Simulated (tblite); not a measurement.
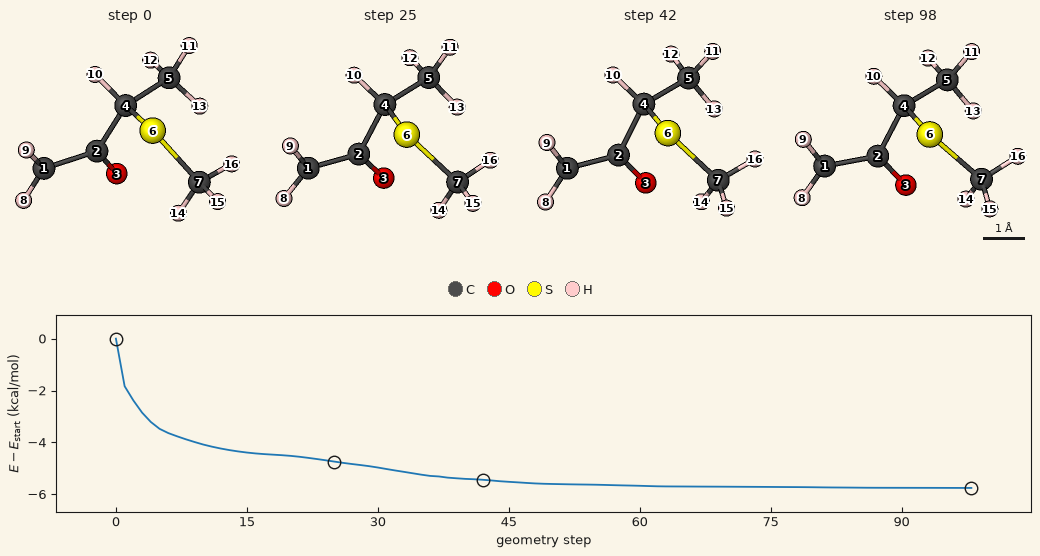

Frames of a relaxation of C5H9OS (multiplicity 2), marked on the history of the run. Style: ball-and-stick. Shown at a tilt.

These are results of GFN2-xTB geometry optimisation, gas phase (tblite), not measurements. 

> Describe the path.

The energy falls by 5.76 kcal/mol in 98 geometry steps. H14 moves most after the best rigid fit: 0.56 Å. By element the largest moves are H 0.56 Å, O 0.51 Å, C 0.18 Å, S 0.13 Å. Among the contacts that change: C1–C2 1.463 → 1.389 Å, C4–H10 1.107 → 1.090 Å, C2–O3 1.221 → 1.239 Å, C4–S6 1.844 → 1.827 Å. Among the angles between lasting bonds that change: C2–C4–S6 110.4° → 100.4°, C1–C2–O3 119.7° → 126.2°, C5–C4–H10 107.3° → 111.9°. Cost: 0.67 s on 1 thread of Arm Neoverse V1, with other jobs on the host. From step 0 to 25: O3 moves most (0.23 Å), energy −4.74 kcal/mol. From step 25 to 42: H14 moves most (0.30 Å), energy −0.70 kcal/mol. From step 42 to 98: H8 moves most (0.19 Å), energy −0.32 kcal/mol.

```json
{"step": "0", "E − E(0), kcal/mol": "0.00"}
{"step": "1", "E − E(0), kcal/mol": "-1.84"}
{"step": "2", "E − E(0), kcal/mol": "-2.38"}
{"step": "3", "E − E(0), kcal/mol": "-2.85"}
{"step": "4", "E − E(0), kcal/mol": "-3.21"}
{"step": "5", "E − E(0), kcal/mol": "-3.48"}
{"step": "6", "E − E(0), kcal/mol": "-3.64"}
{"step": "7", "E − E(0), kcal/mol": "-3.77"}
{"step": "8", "E − E(0), kcal/mol": "-3.88"}
{"step": "9", "E − E(0), kcal/mol": "-3.99"}
{"step": "10", "E − E(0), kcal/mol": "-4.08"}
{"step": "15", "E − E(0), kcal/mol": "-4.39"}
{"step": "19", "E − E(0), kcal/mol": "-4.49"}
{"step": "24", "E − E(0), kcal/mol": "-4.69"}
{"step": "29", "E − E(0), kcal/mol": "-4.92"}
{"step": "33", "E − E(0), kcal/mol": "-5.14"}
{"step": "38", "E − E(0), kcal/mol": "-5.36"}
{"step": "42", "E − E(0), kcal/mol": "-5.44"}
{"step": "47", "E − E(0), kcal/mol": "-5.56"}
{"step": "52", "E − E(0), kcal/mol": "-5.62"}
{"step": "56", "E − E(0), kcal/mol": "-5.64"}
{"step": "61", "E − E(0), kcal/mol": "-5.68"}
{"step": "66", "E − E(0), kcal/mol": "-5.70"}
{"step": "70", "E − E(0), kcal/mol": "-5.71"}
{"step": "75", "E − E(0), kcal/mol": "-5.72"}
{"step": "79", "E − E(0), kcal/mol": "-5.73"}
{"step": "84", "E − E(0), kcal/mol": "-5.74"}
{"step": "89", "E − E(0), kcal/mol": "-5.75"}
{"step": "93", "E − E(0), kcal/mol": "-5.75"}
{"step": "98", "E − E(0), kcal/mol": "-5.76"}
```
